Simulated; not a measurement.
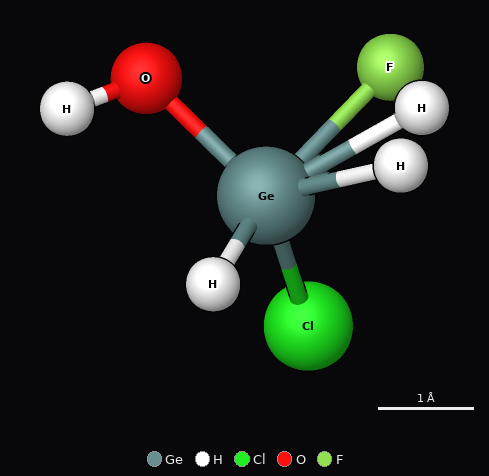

Figure 1. The input geometry (ball-and-stick view, seen at a tilt). Sticks mark near contacts. Bond lengths as drawn: Cl–Ge 2.17 Å, F–Ge 2.01 Å, Ge–H 1.56 to 1.92 Å, Ge–O 1.79 Å and H–O 0.98 Å.

# Molecular dynamics of GeH4ClOF (part 1 of 4)

System: GeH4ClOF.
Method: RKS PBE/def2-SVP.

It belongs to a series of runs on one base structure; here: dynamics from the highest image of the converged band.

Output:
```
Engine: dft, aarch64-unknown-linux-gnu
Functional definition: PBE
  parameter kappa = 0.804
  parameter beta = 0.06672455060314922
  exchange = pbe_x(kappa = kappa, mu = beta*pi^2/3)
  correlation = pbe_c(beta = beta)
1069 factors; their error is unknown
mean field evaluation 1: about -73829.8054 eV, gradient 6.5e1 eV
mean field evaluation 2: about -73764.7908 eV, gradient 1.8e2 eV
mean field evaluation 4: about -73836.3096 eV, gradient 1.5e1 eV
mean field evaluation 8: about -73836.7230 eV, gradient 1.5e-1 eV
mean field evaluation 16: about -73836.6605 eV, gradient 3.7e-4 eV
mean field -73836.66050044 eV, -2713.4472251052 hartree, gradient 5.2e-5 eV, S^2 0.000000; 0 other end points of the search recorded, 0 dependent functions left out
the calculation of the forces begins
reference -73836.66053072 eV, -2713.4472262179 hartree; 35, 35 occupied and 63, 63 virtual orbitals, 1069 factors
md step     0: t =     0.00 fs  T =   100.0 K  F+E_penalty+E_count = -73836.66050044 eV  E_kin = 0.077556 eV  conserved = -73836.58294444 eV  (27 SCF iters)
these checks for a lower state are left out or cut short: starts, cluster_reference, orbital_swaps, neighbouring_geometries, increment
1069 factors; their error is unknown
mean field -73836.66001080 eV, -2713.4472071112 hartree, gradient 6.4e-6 eV, S^2 0.000000; 0 other end points of the search recorded, 0 dependent functions left out
the calculation of the forces begins
reference -73836.66004105 eV, -2713.4472082229 hartree; 35, 35 occupied and 63, 63 virtual orbitals, 1069 factors
md step     1: t =     0.50 fs  T =    99.4 K  F+E_penalty+E_count = -73836.66001080 eV  E_kin = 0.077068 eV  conserved = -73836.58294309 eV  (31 SCF iters)
[... from here on the SCF iterations and repeated set-up lines of each step are left out, up to the last step ...]
md step     2: t =     1.00 fs  T =    97.6 K  F+E_penalty+E_count = -73836.65859758 eV  E_kin = 0.075664 eV  conserved = -73836.58293405 eV  (31 SCF iters)
md step     3: t =     1.50 fs  T =    94.8 K  F+E_penalty+E_count = -73836.65641456 eV  E_kin = 0.073496 eV  conserved = -73836.58291829 eV  (31 SCF iters)
md step     4: t =     2.00 fs  T =    91.3 K  F+E_penalty+E_count = -73836.65372130 eV  E_kin = 0.070823 eV  conserved = -73836.58289797 eV  (31 SCF iters)
md step     5: t =     2.50 fs  T =    87.6 K  F+E_penalty+E_count = -73836.65084674 eV  E_kin = 0.067971 eV  conserved = -73836.58287618 eV  (31 SCF iters)
md step     6: t =     3.00 fs  T =    84.2 K  F+E_penalty+E_count = -73836.64814108 eV  E_kin = 0.065285 eV  conserved = -73836.58285624 eV  (30 SCF iters)
md step     7: t =     3.50 fs  T =    81.3 K  F+E_penalty+E_count = -73836.64592509 eV  E_kin = 0.063084 eV  conserved = -73836.58284061 eV  (30 SCF iters)
md step     8: t =     4.00 fs  T =    79.4 K  F+E_penalty+E_count = -73836.64444821 eV  E_kin = 0.061617 eV  conserved = -73836.58283090 eV  (30 SCF iters)
md step     9: t =     4.50 fs  T =    78.7 K  F+E_penalty+E_count = -73836.64386242 eV  E_kin = 0.061035 eV  conserved = -73836.58282791 eV  (30 SCF iters)
md step    10: t =     5.00 fs  T =    79.1 K  F+E_penalty+E_count = -73836.64421504 eV  E_kin = 0.061384 eV  conserved = -73836.58283058 eV  (30 SCF iters)
md step    11: t =     5.50 fs  T =    80.8 K  F+E_penalty+E_count = -73836.64546364 eV  E_kin = 0.062627 eV  conserved = -73836.58283706 eV  (30 SCF iters)
md step    12: t =     6.00 fs  T =    83.4 K  F+E_penalty+E_count = -73836.64750618 eV  E_kin = 0.064662 eV  conserved = -73836.58284468 eV  (30 SCF iters)
md step    13: t =     6.50 fs  T =    86.9 K  F+E_penalty+E_count = -73836.65022163 eV  E_kin = 0.067371 eV  conserved = -73836.58285078 eV  (30 SCF iters)
md step    14: t =     7.00 fs  T =    91.1 K  F+E_penalty+E_count = -73836.65351271 eV  E_kin = 0.070660 eV  conserved = -73836.58285266 eV  (30 SCF iters)
md step    15: t =     7.50 fs  T =    96.1 K  F+E_penalty+E_count = -73836.65734674 eV  E_kin = 0.074498 eV  conserved = -73836.58284854 eV  (30 SCF iters)
md step    16: t =     8.00 fs  T =   101.8 K  F+E_penalty+E_count = -73836.66178749 eV  E_kin = 0.078950 eV  conserved = -73836.58283732 eV  (30 SCF iters)
md step    17: t =     8.50 fs  T =   108.6 K  F+E_penalty+E_count = -73836.66701539 eV  E_kin = 0.084197 eV  conserved = -73836.58281849 eV  (28 SCF iters)
md step    18: t =     9.00 fs  T =   116.7 K  F+E_penalty+E_count = -73836.67333225 eV  E_kin = 0.090539 eV  conserved = -73836.58279317 eV  (30 SCF iters)
md step    19: t =     9.50 fs  T =   126.9 K  F+E_penalty+E_count = -73836.68114449 eV  E_kin = 0.098380 eV  conserved = -73836.58276409 eV  (30 SCF iters)
md step    20: t =    10.00 fs  T =   139.5 K  F+E_penalty+E_count = -73836.69092247 eV  E_kin = 0.108187 eV  conserved = -73836.58273528 eV  (30 SCF iters)
md step    21: t =    10.50 fs  T =   155.3 K  F+E_penalty+E_count = -73836.70313759 eV  E_kin = 0.120425 eV  conserved = -73836.58271226 eV  (30 SCF iters)
md step    22: t =    11.00 fs  T =   174.7 K  F+E_penalty+E_count = -73836.71818108 eV  E_kin = 0.135480 eV  conserved = -73836.58270089 eV  (29 SCF iters)
md step    23: t =    11.50 fs  T =   198.0 K  F+E_penalty+E_count = -73836.73627832 eV  E_kin = 0.153572 eV  conserved = -73836.58270618 eV  (29 SCF iters)
md step    24: t =    12.00 fs  T =   225.2 K  F+E_penalty+E_count = -73836.75741990 eV  E_kin = 0.174690 eV  conserved = -73836.58273027 eV  (29 SCF iters)
md step    25: t =    12.50 fs  T =   256.0 K  F+E_penalty+E_count = -73836.78134033 eV  E_kin = 0.198571 eV  conserved = -73836.58276982 eV  (29 SCF iters)
md step    26: t =    13.00 fs  T =   289.8 K  F+E_penalty+E_count = -73836.80758097 eV  E_kin = 0.224767 eV  conserved = -73836.58281402 eV  (29 SCF iters)
md step    27: t =    13.50 fs  T =   326.0 K  F+E_penalty+E_count = -73836.83566208 eV  E_kin = 0.252817 eV  conserved = -73836.58284525 eV  (29 SCF iters)
md step    28: t =    14.00 fs  T =   364.3 K  F+E_penalty+E_count = -73836.86534420 eV  E_kin = 0.282498 eV  conserved = -73836.58284574 eV  (29 SCF iters)
md step    29: t =    14.50 fs  T =   405.0 K  F+E_penalty+E_count = -73836.89687385 eV  E_kin = 0.314065 eV  conserved = -73836.58280904 eV  (29 SCF iters)
md step    30: t =    15.00 fs  T =   449.1 K  F+E_penalty+E_count = -73836.93103341 eV  E_kin = 0.348280 eV  conserved = -73836.58275354 eV  (29 SCF iters)
md step    31: t =    15.50 fs  T =   497.8 K  F+E_penalty+E_count = -73836.96882807 eV  E_kin = 0.386109 eV  conserved = -73836.58271927 eV  (29 SCF iters)
md step    32: t =    16.00 fs  T =   552.0 K  F+E_penalty+E_count = -73837.01086487 eV  E_kin = 0.428120 eV  conserved = -73836.58274507 eV  (29 SCF iters)
md step    33: t =    16.50 fs  T =   611.1 K  F+E_penalty+E_count = -73837.05677853 eV  E_kin = 0.473941 eV  conserved = -73836.58283725 eV  (29 SCF iters)
md step    34: t =    17.00 fs  T =   673.3 K  F+E_penalty+E_count = -73837.10515937 eV  E_kin = 0.522201 eV  conserved = -73836.58295856 eV  (29 SCF iters)
md step    35: t =    17.50 fs  T =   736.3 K  F+E_penalty+E_count = -73837.15412685 eV  E_kin = 0.571075 eV  conserved = -73836.58305226 eV  (30 SCF iters)
md step    36: t =    18.00 fs  T =   798.3 K  F+E_penalty+E_count = -73837.20220039 eV  E_kin = 0.619122 eV  conserved = -73836.58307873 eV  (31 SCF iters)
md step    37: t =    18.50 fs  T =   858.6 K  F+E_penalty+E_count = -73837.24892006 eV  E_kin = 0.665884 eV  conserved = -73836.58303644 eV  (28 SCF iters)
md step    38: t =    19.00 fs  T =   918.0 K  F+E_penalty+E_count = -73837.29489186 eV  E_kin = 0.711935 eV  conserved = -73836.58295697 eV  (29 SCF iters)
md step    39: t =    19.50 fs  T =   977.9 K  F+E_penalty+E_count = -73837.34131310 eV  E_kin = 0.758426 eV  conserved = -73836.58288677 eV  (29 SCF iters)
md step    40: t =    20.00 fs  T =  1039.8 K  F+E_penalty+E_count = -73837.38925931 eV  E_kin = 0.806393 eV  conserved = -73836.58286666 eV  (29 SCF iters)
md step    41: t =    20.50 fs  T =  1103.9 K  F+E_penalty+E_count = -73837.43904740 eV  E_kin = 0.856130 eV  conserved = -73836.58291700 eV  (29 SCF iters)
md step    42: t =    21.00 fs  T =  1169.3 K  F+E_penalty+E_count = -73837.48991754 eV  E_kin = 0.906888 eV  conserved = -73836.58302977 eV  (29 SCF iters)
md step    43: t =    21.50 fs  T =  1234.0 K  F+E_penalty+E_count = -73837.54018004 eV  E_kin = 0.957016 eV  conserved = -73836.58316395 eV  (29 SCF iters)
md step    44: t =    22.00 fs  T =  1295.3 K  F+E_penalty+E_count = -73837.58786489 eV  E_kin = 1.004608 eV  conserved = -73836.58325653 eV  (29 SCF iters)
md step    45: t =    22.50 fs  T =  1351.8 K  F+E_penalty+E_count = -73837.63168668 eV  E_kin = 1.048433 eV  conserved = -73836.58325373 eV  (28 SCF iters)
md step    46: t =    23.00 fs  T =  1403.7 K  F+E_penalty+E_count = -73837.67183560 eV  E_kin = 1.088682 eV  conserved = -73836.58315364 eV  (28 SCF iters)
md step    47: t =    23.50 fs  T =  1453.0 K  F+E_penalty+E_count = -73837.70994795 eV  E_kin = 1.126921 eV  conserved = -73836.58302711 eV  (29 SCF iters)
md step    48: t =    24.00 fs  T =  1502.2 K  F+E_penalty+E_count = -73837.74798870 eV  E_kin = 1.165008 eV  conserved = -73836.58298024 eV  (29 SCF iters)
md step    49: t =    24.50 fs  T =  1551.9 K  F+E_penalty+E_count = -73837.78668965 eV  E_kin = 1.203628 eV  conserved = -73836.58306157 eV  (29 SCF iters)
md step    50: t =    25.00 fs  T =  1600.9 K  F+E_penalty+E_count = -73837.82484056 eV  E_kin = 1.241624 eV  conserved = -73836.58321699 eV  (29 SCF iters)
md step    51: t =    25.50 fs  T =  1646.2 K  F+E_penalty+E_count = -73837.86008943 eV  E_kin = 1.276749 eV  conserved = -73836.58334021 eV  (29 SCF iters)
md step    52: t =    26.00 fs  T =  1685.5 K  F+E_penalty+E_count = -73837.89054409 eV  E_kin = 1.307185 eV  conserved = -73836.58335897 eV  (29 SCF iters)
md step    53: t =    26.50 fs  T =  1718.3 K  F+E_penalty+E_count = -73837.91588611 eV  E_kin = 1.332607 eV  conserved = -73836.58327875 eV  (29 SCF iters)
md step    54: t =    27.00 fs  T =  1746.1 K  F+E_penalty+E_count = -73837.93733466 eV  E_kin = 1.354175 eV  conserved = -73836.58315996 eV  (29 SCF iters)
md step    55: t =    27.50 fs  T =  1771.2 K  F+E_penalty+E_count = -73837.95674457 eV  E_kin = 1.373672 eV  conserved = -73836.58307294 eV  (29 SCF iters)
md step    56: t =    28.00 fs  T =  1795.4 K  F+E_penalty+E_count = -73837.97550611 eV  E_kin = 1.392440 eV  conserved = -73836.58306578 eV  (29 SCF iters)
md step    57: t =    28.50 fs  T =  1818.9 K  F+E_penalty+E_count = -73837.99377925 eV  E_kin = 1.410630 eV  conserved = -73836.58314911 eV  (28 SCF iters)
md step    58: t =    29.00 fs  T =  1840.0 K  F+E_penalty+E_count = -73838.01032577 eV  E_kin = 1.427034 eV  conserved = -73836.58329187 eV  (29 SCF iters)
md step    59: t =    29.50 fs  T =  1856.2 K  F+E_penalty+E_count = -73838.02299938 eV  E_kin = 1.439569 eV  conserved = -73836.58343032 eV  (29 SCF iters)
md step    60: t =    30.00 fs  T =  1864.8 K  F+E_penalty+E_count = -73838.02975601 eV  E_kin = 1.446266 eV  conserved = -73836.58349043 eV  (27 SCF iters)
md step    61: t =    30.50 fs  T =  1864.9 K  F+E_penalty+E_count = -73838.02978864 eV  E_kin = 1.446357 eV  conserved = -73836.58343136 eV  (27 SCF iters)
md step    62: t =    31.00 fs  T =  1857.8 K  F+E_penalty+E_count = -73838.02410412 eV  E_kin = 1.440816 eV  conserved = -73836.58328853 eV  (27 SCF iters)
md step    63: t =    31.50 fs  T =  1846.1 K  F+E_penalty+E_count = -73838.01493372 eV  E_kin = 1.431765 eV  conserved = -73836.58316833 eV  (27 SCF iters)
md step    64: t =    32.00 fs  T =  1832.2 K  F+E_penalty+E_count = -73838.00414345 eV  E_kin = 1.420980 eV  conserved = -73836.58316336 eV  (27 SCF iters)
md step    65: t =    32.50 fs  T =  1816.2 K  F+E_penalty+E_count = -73837.99186426 eV  E_kin = 1.408596 eV  conserved = -73836.58326782 eV  (28 SCF iters)
md step    66: t =    33.00 fs  T =  1796.4 K  F+E_penalty+E_count = -73837.97657067 eV  E_kin = 1.393187 eV  conserved = -73836.58338353 eV  (28 SCF iters)
md step    67: t =    33.50 fs  T =  1770.5 K  F+E_penalty+E_count = -73837.95653510 eV  E_kin = 1.373127 eV  conserved = -73836.58340797 eV  (27 SCF iters)
md step    68: t =    34.00 fs  T =  1738.2 K  F+E_penalty+E_count = -73837.93138597 eV  E_kin = 1.348078 eV  conserved = -73836.58330823 eV  (27 SCF iters)
md step    69: t =    34.50 fs  T =  1701.4 K  F+E_penalty+E_count = -73837.90264908 eV  E_kin = 1.319523 eV  conserved = -73836.58312625 eV  (27 SCF iters)
md step    70: t =    35.00 fs  T =  1663.6 K  F+E_penalty+E_count = -73837.87314302 eV  E_kin = 1.290205 eV  conserved = -73836.58293764 eV  (30 SCF iters)
md step    71: t =    35.50 fs  T =  1628.5 K  F+E_penalty+E_count = -73837.84581564 eV  E_kin = 1.263006 eV  conserved = -73836.58280968 eV  (30 SCF iters)
md step    72: t =    36.00 fs  T =  1598.7 K  F+E_penalty+E_count = -73837.82268740 eV  E_kin = 1.239911 eV  conserved = -73836.58277595 eV  (30 SCF iters)
md step    73: t =    36.50 fs  T =  1575.0 K  F+E_penalty+E_count = -73837.80431843 eV  E_kin = 1.221491 eV  conserved = -73836.58282720 eV  (30 SCF iters)
md step    74: t =    37.00 fs  T =  1556.3 K  F+E_penalty+E_count = -73837.78995137 eV  E_kin = 1.207036 eV  conserved = -73836.58291561 eV  (28 SCF iters)
md step    75: t =    37.50 fs  T =  1541.2 K  F+E_penalty+E_count = -73837.77826945 eV  E_kin = 1.195298 eV  conserved = -73836.58297098 eV  (27 SCF iters)
md step    76: t =    38.00 fs  T =  1528.6 K  F+E_penalty+E_count = -73837.76849304 eV  E_kin = 1.185559 eV  conserved = -73836.58293415 eV  (28 SCF iters)
md step    77: t =    38.50 fs  T =  1519.5 K  F+E_penalty+E_count = -73837.76126592 eV  E_kin = 1.178464 eV  conserved = -73836.58280210 eV  (28 SCF iters)
md step    78: t =    39.00 fs  T =  1516.3 K  F+E_penalty+E_count = -73837.75864799 eV  E_kin = 1.175996 eV  conserved = -73836.58265150 eV  (27 SCF iters)
md step    79: t =    39.50 fs  T =  1521.9 K  F+E_penalty+E_count = -73837.76292791 eV  E_kin = 1.180333 eV  conserved = -73836.58259449 eV  (27 SCF iters)
md step    80: t =    40.00 fs  T =  1537.3 K  F+E_penalty+E_count = -73837.77495639 eV  E_kin = 1.192274 eV  conserved = -73836.58268248 eV  (27 SCF iters)
md step    81: t =    40.50 fs  T =  1560.8 K  F+E_penalty+E_count = -73837.79338000 eV  E_kin = 1.210521 eV  conserved = -73836.58285894 eV  (27 SCF iters)
md step    82: t =    41.00 fs  T =  1589.1 K  F+E_penalty+E_count = -73837.81548071 eV  E_kin = 1.232471 eV  conserved = -73836.58300986 eV  (28 SCF iters)
md step    83: t =    41.50 fs  T =  1619.2 K  F+E_penalty+E_count = -73837.83888202 eV  E_kin = 1.255824 eV  conserved = -73836.58305763 eV  (28 SCF iters)
md step    84: t =    42.00 fs  T =  1650.1 K  F+E_penalty+E_count = -73837.86274581 eV  E_kin = 1.279740 eV  conserved = -73836.58300630 eV  (27 SCF iters)
md step    85: t =    42.50 fs  T =  1682.5 K  F+E_penalty+E_count = -73837.88776744 eV  E_kin = 1.304852 eV  conserved = -73836.58291579 eV  (28 SCF iters)
md step    86: t =    43.00 fs  T =  1718.0 K  F+E_penalty+E_count = -73837.91527818 eV  E_kin = 1.332422 eV  conserved = -73836.58285621 eV  (28 SCF iters)
md step    87: t =    43.50 fs  T =  1757.8 K  F+E_penalty+E_count = -73837.94614906 eV  E_kin = 1.363275 eV  conserved = -73836.58287439 eV  (27 SCF iters)
md step    88: t =    44.00 fs  T =  1801.4 K  F+E_penalty+E_count = -73837.98004190 eV  E_kin = 1.397063 eV  conserved = -73836.58297913 eV  (27 SCF iters)
md step    89: t =    44.50 fs  T =  1846.6 K  F+E_penalty+E_count = -73838.01526535 eV  E_kin = 1.432126 eV  conserved = -73836.58313939 eV  (27 SCF iters)
md step    90: t =    45.00 fs  T =  1890.2 K  F+E_penalty+E_count = -73838.04927601 eV  E_kin = 1.465984 eV  conserved = -73836.58329197 eV  (28 SCF iters)
md step    91: t =    45.50 fs  T =  1929.3 K  F+E_penalty+E_count = -73838.07968123 eV  E_kin = 1.496316 eV  conserved = -73836.58336477 eV  (28 SCF iters)
md step    92: t =    46.00 fs  T =  1962.5 K  F+E_penalty+E_count = -73838.10534704 eV  E_kin = 1.522028 eV  conserved = -73836.58331918 eV  (28 SCF iters)
md step    93: t =    46.50 fs  T =  1990.5 K  F+E_penalty+E_count = -73838.12695418 eV  E_kin = 1.543765 eV  conserved = -73836.58318916 eV  (28 SCF iters)
md step    94: t =    47.00 fs  T =  2015.8 K  F+E_penalty+E_count = -73838.14642502 eV  E_kin = 1.563346 eV  conserved = -73836.58307920 eV  (28 SCF iters)
md step    95: t =    47.50 fs  T =  2040.2 K  F+E_penalty+E_count = -73838.16534768 eV  E_kin = 1.582262 eV  conserved = -73836.58308533 eV  (27 SCF iters)
md step    96: t =    48.00 fs  T =  2063.5 K  F+E_penalty+E_count = -73838.18355078 eV  E_kin = 1.600341 eV  conserved = -73836.58320963 eV  (27 SCF iters)
md step    97: t =    48.50 fs  T =  2083.3 K  F+E_penalty+E_count = -73838.19907659 eV  E_kin = 1.615719 eV  conserved = -73836.58335779 eV  (27 SCF iters)
md step    98: t =    49.00 fs  T =  2096.8 K  F+E_penalty+E_count = -73838.20958246 eV  E_kin = 1.626159 eV  conserved = -73836.58342297 eV  (26 SCF iters)
md step    99: t =    49.50 fs  T =  2102.5 K  F+E_penalty+E_count = -73838.21394836 eV  E_kin = 1.630581 eV  conserved = -73836.58336781 eV  (27 SCF iters)
md step   100: t =    50.00 fs  T =  2101.3 K  F+E_penalty+E_count = -73838.21289976 eV  E_kin = 1.629670 eV  conserved = -73836.58323015 eV  (28 SCF iters)
md step   101: t =    50.50 fs  T =  2095.8 K  F+E_penalty+E_count = -73838.20846630 eV  E_kin = 1.625382 eV  conserved = -73836.58308424 eV  (28 SCF iters)
md step   102: t =    51.00 fs  T =  2088.6 K  F+E_penalty+E_count = -73838.20284353 eV  E_kin = 1.619846 eV  conserved = -73836.58299718 eV  (26 SCF iters)
md step   103: t =    51.50 fs  T =  2081.5 K  F+E_penalty+E_count = -73838.19733879 eV  E_kin = 1.614336 eV  conserved = -73836.58300265 eV  (27 SCF iters)
md step   104: t =    52.00 fs  T =  2074.3 K  F+E_penalty+E_count = -73838.19183064 eV  E_kin = 1.608738 eV  conserved = -73836.58309273 eV  (27 SCF iters)
md step   105: t =    52.50 fs  T =  2065.2 K  F+E_penalty+E_count = -73838.18489919 eV  E_kin = 1.601680 eV  conserved = -73836.58321899 eV  (27 SCF iters)
md step   106: t =    53.00 fs  T =  2051.8 K  F+E_penalty+E_count = -73838.17459625 eV  E_kin = 1.591287 eV  conserved = -73836.58330951 eV  (27 SCF iters)
md step   107: t =    53.50 fs  T =  2032.5 K  F+E_penalty+E_count = -73838.15958494 eV  E_kin = 1.576287 eV  conserved = -73836.58329764 eV  (27 SCF iters)
md step   108: t =    54.00 fs  T =  2007.5 K  F+E_penalty+E_count = -73838.14011867 eV  E_kin = 1.556944 eV  conserved = -73836.58317471 eV  (27 SCF iters)
md step   109: t =    54.50 fs  T =  1979.4 K  F+E_penalty+E_count = -73838.11812830 eV  E_kin = 1.535115 eV  conserved = -73836.58301374 eV  (27 SCF iters)
md step   110: t =    55.00 fs  T =  1951.1 K  F+E_penalty+E_count = -73838.09608891 eV  E_kin = 1.513162 eV  conserved = -73836.58292718 eV  (27 SCF iters)
md step   111: t =    55.50 fs  T =  1924.2 K  F+E_penalty+E_count = -73838.07533112 eV  E_kin = 1.492358 eV  conserved = -73836.58297359 eV  (27 SCF iters)
md step   112: t =    56.00 fs  T =  1898.1 K  F+E_penalty+E_count = -73838.05517856 eV  E_kin = 1.472076 eV  conserved = -73836.58310265 eV  (26 SCF iters)
md step   113: t =    56.50 fs  T =  1870.2 K  F+E_penalty+E_count = -73838.03368765 eV  E_kin = 1.450484 eV  conserved = -73836.58320333 eV  (26 SCF iters)
```

Cost: the PBE/def2-SVP dynamics run behind this (8 atoms in its input) took 3.9 min (wall time) on 2 threads of Arm Neoverse V2, with a peak memory of 0.14 GiB. Launch command: `dft run input.yaml --threads 2 --pin off --max-ram 3072MiB --backend cpu --events-out ev --progress --plain --runs-dir out`. The host was shared with other jobs. The program was a development build.
